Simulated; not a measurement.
Run report: La3Tl, density-of-states calculation (part 1 of 2)

- system: La3Tl (Pm-3m, 4 atoms in the cell)
- method: DFT PBE+U by linear response, scalar-relativistic, plane waves, PAW, no spin polarisation

It belongs to a series of runs on one base structure; here: U by self-consistent. Figures and captions count atoms from 1; the log counts them from 0 in places.

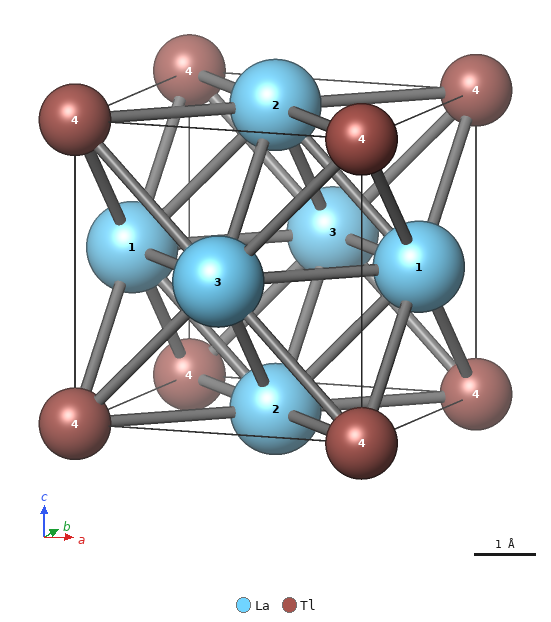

**Figure 1.** The structure (ball-and-stick view of the cell of the calculation, seen slightly off an axis; atoms are numbered from 1 in the order of the input). Near neighbours in the crystal (not all of them lie inside the picture): La has 8 La at 3.58 Å and 4 Tl at 3.58 Å; Tl has 12 La at 3.58 Å.

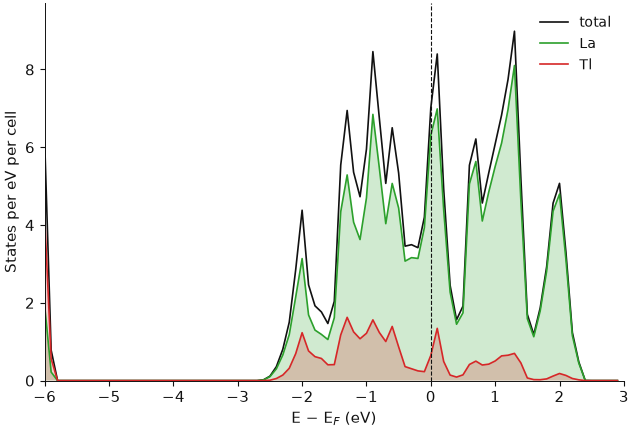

**Figure 2.** Density of states (projected on Löwdin-orthogonalised atomic shells), with energies from the Fermi level. There are states at the Fermi level: a metal at this level of theory.

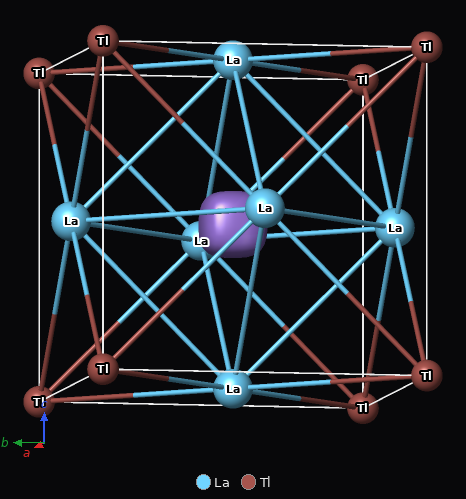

**Figure 3.** Isosurface of the ELF at 0.45 (purple), seen at an oblique angle. Only the valence region is drawn (cores and ρ < 0.01 e/Å³ removed). Sticks mark near contacts. The outline is the cell set on symmetry axes. Profiles from the grid: La–La (3.58 Å): the ELF is about 0.10 at the midpoint (no shared electron pair). La–Tl (3.58 Å): the ELF is about 0.20 at the midpoint (no shared electron pair). Core electrons are frozen (PAW), so the fields are smoothed inside the atomic spheres.

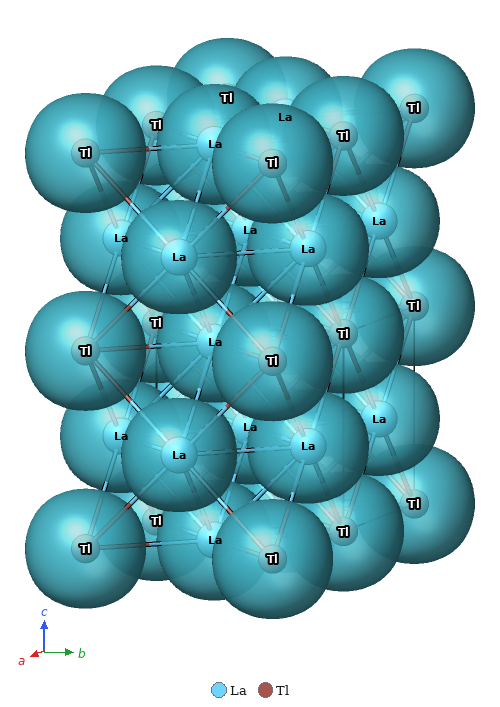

**Figure 4.** Isosurface of the valence pseudo-density at 0.15 e/Å³ (cyan), seen slightly off an axis. Sticks mark near contacts. The outline is the cell set on symmetry axes. At this value the density breaks into separate islands; it holds about 85 % of the electrons treated as valence (semicore included). It is pinched off along the La–La (3.58 Å) and La–Tl (3.58 Å) contacts. On the grid the lowest density along these lines, outside the cores, is 0.11 e/Å³ (La–La, 3.58 Å) and 0.12 e/Å³ (La–Tl, 3.58 Å).

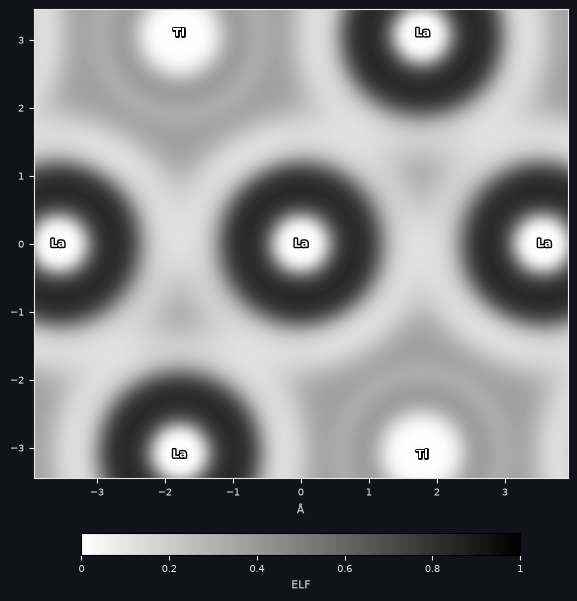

**Figure 5.** ELF on the (111) plane of the conventional cell. La–La (3.58 Å): the ELF is about 0.10 at the midpoint (no shared electron pair). La–Tl (3.58 Å): the ELF is about 0.20 at the midpoint; no shared electron pair. The strong features right at La lie inside the PAW spheres (semicore, d or f shells) and say nothing about bonding.

The input that produced these results follows, with the program's output.

## The input
```yaml
crystal:
  lattice:
    - [5.0600023955, 0.0, 0.0]
    - [0.0, 5.0600023955, 0.0]
    - [0.0, 0.0, 5.0600023955]
  atoms:
    - { symbol: La, position: [0.0, 0.5, 0.5] }
    - { symbol: La, position: [0.5, 0.5, 0.0] }
    - { symbol: La, position: [0.5, 0.0, 0.5] }
    - { symbol: Tl, position: [0.0, 0.0, 0.0] }
basis:
  ecutwfc: 420
  ecutrho_ratio: 4
kpoints:
  mp_grid: { grid: [6, 6, 6] }
hamiltonian:
  xc: pbe
  hubbard:
    sites: [{ species: La, l: f, u_eff: self-consistent }]
    lr: { qmesh: [2, 2, 2], max_cycles: 8 }
scf:
  occupations: { method: gaussian, width: 0.05 }
output:
  forces: true
  stress: true
  eigenvalues: true
  populations: true
  hubbard: { sites: [{ species: La, l: f }] }
  dos: { projected: true, de: 0.02 }
  write_density: true
  write_potential: true
  elf: true
  volumetric_format: npy
```

Launched with:
```bash
dft run input.yaml --threads 4 --pin off --max-ram 6144MiB --backend cpu --events-out ev --progress --plain --runs-dir out
```

## Output
```
Warning: output.stress: scf.convergence.dr2_threshold = 1e-7 eV (the SCF's general default) is looser than the 4e-10 eV advised for a printed stress (1e-10 eV for each atom of the cell: 4). What an SCF threshold leaves in a stress goes as its square root, and in the free energy as the threshold itself, and one threshold admits the most on a small cell: of the crystals measured, under no hybrid functional and no lock of the moments, on runs that ended without the residual-converged pass, on stresses that held no estimate of that error, the worst erred by over 100 MPa in a component at 1e-7 eV an atom and by under 5 at 1e-10. Set scf.convergence.dr2_threshold to 4e-10 eV or tighter. The threshold is an SCF's pass mark: one that does not reach it within its budget of iterations ends unconverged, or closes short of it on a stop that the run arms, and scf.convergence.dr2_threshold's page says what that costs each kind of run
La: projections on atomic orbitals take those of the free atom [Kr 4d10] 4f0 5s2 5p6 5d1 6s2, of charge +0.00 (hamiltonian.pseudopotentials.projection_atoms); the dataset's partial waves leave at most 1.9e-5 of an orbital's norm unspanned inside its sphere
Tl: projections on atomic orbitals take those of the free atom [Xe 4f14] 5d10 6s2 6p1, of charge +0.00 (hamiltonian.pseudopotentials.projection_atoms); the dataset's partial waves leave at most 3.0e-5 of an orbital's norm unspanned inside its sphere
Engine: dft, x86_64-unknown-linux-gnu
Pseudopotentials: kind: paw
Pseudopotential: La, paw, valence charge 11, recommended cutoff 420 eV (normal), La.paw
Pseudopotential: Tl, paw, valence charge 13, recommended cutoff 420 eV (normal), Tl.paw
Functional definition: PBE
  parameter kappa = 0.804
  parameter beta = 0.06672455060314922
  exchange = pbe_x(kappa = kappa, mu = beta*pi^2/3)
  correlation = pbe_c(beta = beta)
davidson cushion auto → on  (block headroom 5 < Hubbard manifold empty extent 21; pin scf.eigensolver.cushion to override)
LR-U cycle 1: input U_eff = [0.000, 0.000, 0.000] eV
Crystal: 4 atoms, lattice volume = 129.554 Å³
Basis set: ecut = 420 eV, 2517 PW (Γ), exchange–correlation on 72×72×72 points (8 copies of the dense FFT grid, shifted against one another)
Bands: 28, of which v1, the nominal top of the filled ones, is band 23 counted from 1 (22 counted from 0)
Symmetry: 48 space group operations
Space group: Pm-3m (ITA 221), of the structure as read, at distance tolerance 5.1e-5 Å
k-points: 20 of 216
Non-local potential: La, projectors of the file, l = 0: 3, l = 1: 2, l = 2: 2, l = 3: 3
Non-local potential: Tl, projectors of the file, l = 0: 2, l = 1: 2, l = 2: 2, l = 3: 1
PAW form: soft (Blöchl's): semilocal exchange-correlation on the pseudo side does not see the compensation charge
PAW one-centre angular grid: La, 590 points (default); XC on 64 Gauss nodes
PAW one-centre angular grid: Tl, 590 points (default); XC on 64 Gauss nodes
Initial density: superposition of atomic densities (chi_scale 0.1, normalization cell, long waves kept (reshape's long-wave potential 0.00 eV rms))
Initial wavefunctions: pseudopotential atomic-orbital guess
Functional: x = pbe(κ = 0.804, μ = 0.2195149727645171), c = pbe(β = 0.06672455060314922)
iter 1 solved again at ethr=1.38e-2 eV; its pass at ethr=1.00e-1 eV (dr2=6.33e0 eV) is discarded
SCF iter   1: F=—  HF=-30197.126646 eV  |F-HF|=—  |Δ(HF+E_count)|=         —  Δρ=4.03e-2  dr2=6.47e0  ethr=1.38e-2  ⟨swp⟩=2.9  Hψ=3279  notcnv=0
preconditioner: auto → Kerker (q_TF=auto, 2.296 Å⁻¹)  [metal: Δε(μ)=0.034 eV  Ē_g=10.675 eV  σ=0.050 eV  W_gap=0.36  n_scr=26 (ndim 8)  ℏωp=20.6 eV  f_vac=0.000  D(μ)=8.45/eV (n_scr^D=80)]
SCF iter   2: F=—  HF=-30195.753483 eV  |F-HF|=—  |Δ(HF+E_count)|=    1.37e0  Δρ=2.22e-2  dr2=2.18e0  ethr=1.38e-2  ⟨swp⟩=2.1  Hψ=1242  notcnv=0
preconditioner: auto → Resta (q_TF=auto, 2.296 Å⁻¹)  ε∞=4.5  [insulator: Δε(μ)=0.109 eV  Ē_g=11.102 eV  σ=0.050 eV  W_gap=0.82  n_scr=26 (ndim 8)  ℏωp=20.6 eV  f_vac=0.000  D(μ)=5.22/eV (n_scr^D=32)  ε∞_Penn≈4.5]
iter 3 solved again at ethr=2.05e-4 eV; its pass at ethr=4.73e-3 eV (dr2=9.45e-2 eV) is discarded
SCF iter   3: F=—  HF=-30195.435132 eV  |F-HF|=—  |Δ(HF+E_count)|=   3.18e-1  Δρ=6.32e-3  dr2=9.46e-2  ethr=2.05e-4  ⟨swp⟩=6.9  Hψ=3711  notcnv=0  defer=4
SCF iter   4: F=—  HF=-30195.399431 eV  |F-HF|=—  |Δ(HF+E_count)|=   3.57e-2  Δρ=1.29e-3  dr2=4.09e-3  ethr=2.05e-4  ⟨swp⟩=4.4  Hψ=1583  notcnv=0
SCF iter   5: F=—  HF=-30195.399702 eV  |F-HF|=—  |Δ(HF+E_count)|=   2.71e-4  Δρ=4.84e-4  dr2=6.24e-4  ethr=8.90e-6  ⟨swp⟩=5.2  Hψ=2027  notcnv=0  defer=2
SCF iter   6: F=—  HF=-30195.399590 eV  |F-HF|=—  |Δ(HF+E_count)|=   1.11e-4  Δρ=1.15e-4  dr2=2.25e-5  ethr=1.36e-6  ⟨swp⟩=5.0  Hψ=1665  notcnv=0  defer=1
SCF iter   7: F=—  HF=-30195.399597 eV  |F-HF|=—  |Δ(HF+E_count)|=   6.86e-6  Δρ=6.41e-5  dr2=6.08e-6  ethr=4.89e-8  ⟨swp⟩=6.0  Hψ=1987  notcnv=0
SCF iter   8: F=—  HF=-30195.399596 eV  |F-HF|=—  |Δ(HF+E_count)|=   1.42e-6  Δρ=2.16e-5  dr2=9.01e-7  ethr=1.32e-8  ⟨swp⟩=5.5  Hψ=1789  notcnv=0
SCF iter   9: F=—  HF=-30195.399595 eV  |F-HF|=—  |Δ(HF+E_count)|=   2.65e-7  Δρ=6.25e-6  dr2=4.75e-8  ethr=1.96e-9  ⟨swp⟩=4.3  Hψ=1457  notcnv=0
SCF iter  10: F=—  HF=-30195.399595 eV  |F-HF|=—  |Δ(HF+E_count)|=   3.13e-9  Δρ=1.33e-6  dr2=4.55e-9  ethr=1.03e-10  ⟨swp⟩=5.5  Hψ=2114  notcnv=0
SCF iter  11: F=—  HF=-30195.399595 eV  |F-HF|=—  |Δ(HF+E_count)|=   1.16e-9  Δρ=2.17e-7  dr2=8.91e-11  ethr=9.89e-12  ⟨swp⟩=4.4  Hψ=1476  notcnv=0
SCF iter  12: F=-30195.399595 eV  HF=-30195.399595 eV  |F-HF|=3.64e-12  |Δ(HF+E_count)|=  4.00e-11  Δρ=2.16e-8  dr2=5.52e-13  ethr=1.00e-12  ⟨swp⟩=5.5  Hψ=1471  notcnv=0
SCF 1 converged in 12 iterations: F = -30195.399595 eV  dr2 = 5.52e-13
  greatest PAW one-centre occupation: 0.973 electrons in one spin orbital (limit 2), on the La atom at site 2 (counted from 0), in its partial waves of l = 0
NSCF: frozen V_eff on 20 k-points
NSCF: frozen V_eff on 128 k-points
DFPT response loops at q = (0, 0, -0.5) (fractional): preconditioner auto → Kerker (q_TF=auto, 2.296 Å⁻¹) (partly filled bands, converged f_vac=0.000); β = 1.00, the filter's whole step (`scf.mixing.beta` (0.50) is not read by the response loops under this deck's `scf.mixing.preconditioner`; to damp them name `kerker` or `kerker_dos`, under which they read `scf.mixing.beta`, and type it under 1.00, their step now; both keys bind the ground state too); Broyden in place of MSR1
NSCF: frozen V_eff on 128 k-points
DFPT response loops at q = (0, -0.5, -0.5) (fractional): mixed as the last ones told, above
NSCF: frozen V_eff on 40 k-points
DFPT response loops at q = (0, 0, 0) (fractional): mixed as the last ones told, above
NSCF: frozen V_eff on 80 k-points
DFPT response loops at q = (-0.5, -0.5, -0.5) (fractional): mixed as the last ones told, above
LR-U cycle 1: largest |computed − input| of the U and V asked for = 3.2940 eV
LR-U cycle 2: input U_eff = [3.294, 3.294, 3.294] eV
Initial density: handed on by an earlier stage of this run
Initial wavefunctions: pseudopotential atomic-orbital guess (no wavefunctions were taken with the density)
iter 1 solved again at ethr=5.28e-5 eV; its pass at ethr=1.00e-1 eV (dr2=2.43e-2 eV) is discarded
SCF iter   1: F=—  HF=-30194.952587 eV  |F-HF|=—  |Δ(HF+E_count)|=         —  Δρ=5.27e-3  dr2=3.60e-2  ethr=5.28e-5  ⟨swp⟩=9.2  Hψ=5106  notcnv=0
preconditioner: auto → Kerker (q_TF=auto, 2.296 Å⁻¹)  [metal: Δε(μ)=0.054 eV  Ē_g=11.832 eV  σ=0.050 eV  W_gap=0.47  n_scr=26 (ndim 8)  ℏωp=20.6 eV  f_vac=0.000  D(μ)=6.14/eV (n_scr^D=56)]
SCF iter   2: F=—  HF=-30194.940922 eV  |F-HF|=—  |Δ(HF+E_count)|=   1.17e-2  Δρ=2.97e-3  dr2=1.19e-2  ethr=5.28e-5  ⟨swp⟩=3.5  Hψ=1328  notcnv=0  defer=49
preconditioner: auto → Resta (q_TF=auto, 2.296 Å⁻¹)  ε∞=4.0  [insulator: Δε(μ)=0.066 eV  Ē_g=11.830 eV  σ=0.050 eV  W_gap=0.53  n_scr=26 (ndim 8)  ℏωp=20.6 eV  f_vac=0.000  D(μ)=5.87/eV (n_scr^D=56)  ε∞_Penn≈4.0]
iter 3 solved again at ethr=1.14e-6 eV; its pass at ethr=2.59e-5 eV (dr2=5.23e-4 eV) is discarded
SCF iter   3: F=—  HF=-30194.936725 eV  |F-HF|=—  |Δ(HF+E_count)|=   4.20e-3  Δρ=5.37e-4  dr2=5.39e-4  ethr=1.14e-6  ⟨swp⟩=4.2  Hψ=3326  notcnv=0  defer=2
SCF iter   4: F=—  HF=-30194.936606 eV  |F-HF|=—  |Δ(HF+E_count)|=   1.19e-4  Δρ=1.11e-4  dr2=1.28e-5  ethr=1.14e-6  ⟨swp⟩=4.2  Hψ=1481  notcnv=0  defer=1
SCF iter   5: F=—  HF=-30194.936619 eV  |F-HF|=—  |Δ(HF+E_count)|=   1.21e-5  Δρ=4.08e-5  dr2=3.36e-6  ethr=2.78e-8  ⟨swp⟩=5.0  Hψ=2066  notcnv=0
SCF iter   6: F=—  HF=-30194.936618 eV  |F-HF|=—  |Δ(HF+E_count)|=   1.03e-6  Δρ=1.79e-5  dr2=7.49e-7  ethr=7.32e-9  ⟨swp⟩=2.7  Hψ=1171  notcnv=0
SCF iter   7: F=—  HF=-30194.936617 eV  |F-HF|=—  |Δ(HF+E_count)|=   1.36e-7  Δρ=2.41e-6  dr2=9.65e-9  ethr=1.63e-9  ⟨swp⟩=4.7  Hψ=1631  notcnv=0
SCF iter   8: F=—  HF=-30194.936617 eV  |F-HF|=—  |Δ(HF+E_count)|=   1.13e-8  Δρ=1.32e-6  dr2=2.51e-9  ethr=2.10e-11  ⟨swp⟩=5.5  Hψ=2236  notcnv=0
SCF iter   9: F=—  HF=-30194.936617 eV  |F-HF|=—  |Δ(HF+E_count)|=  8.37e-10  Δρ=4.74e-7  dr2=3.18e-10  ethr=5.47e-12  ⟨swp⟩=3.1  Hψ=1275  notcnv=0
SCF iter  10: F=—  HF=-30194.936617 eV  |F-HF|=—  |Δ(HF+E_count)|=  3.27e-11  Δρ=1.87e-7  dr2=3.46e-11  ethr=1.00e-12  ⟨swp⟩=4.0  Hψ=1358  notcnv=0
SCF iter  11: F=-30194.936617 eV  HF=-30194.936617 eV  |F-HF|=0.00e0  |Δ(HF+E_count)|=  7.28e-12  Δρ=6.26e-8  dr2=5.24e-12  ethr=1.00e-12  ⟨swp⟩=2.0  Hψ=1146  notcnv=0
SCF 2 converged in 11 iterations: F = -30194.936617 eV  dr2 = 5.24e-12
NSCF: frozen V_eff on 20 k-points
NSCF: frozen V_eff on 128 k-points
DFPT response loops at q = (0, 0, -0.5) (fractional): mixed as the last ones told, above
NSCF: frozen V_eff on 128 k-points
DFPT response loops at q = (0, -0.5, -0.5) (fractional): mixed as the last ones told, above
NSCF: frozen V_eff on 40 k-points
DFPT response loops at q = (0, 0, 0) (fractional): mixed as the last ones told, above
NSCF: frozen V_eff on 80 k-points
DFPT response loops at q = (-0.5, -0.5, -0.5) (fractional): mixed as the last ones told, above
LR-U cycle 2: largest |computed − input| of the U and V asked for = 0.9856 eV
LR-U cycle 3: input U_eff = [2.308, 2.308, 2.308] eV
iter 1 solved again at ethr=1.20e-5 eV; its pass at ethr=1.00e-1 eV (dr2=5.51e-3 eV) is discarded
```

Run time: the run behind this (4 atoms in its input) needed 4 min on 4 threads of Intel Xeon Platinum 8375C (Ice Lake), with a peak memory of 1.1 GiB. The host was shared, and the program was a development build.
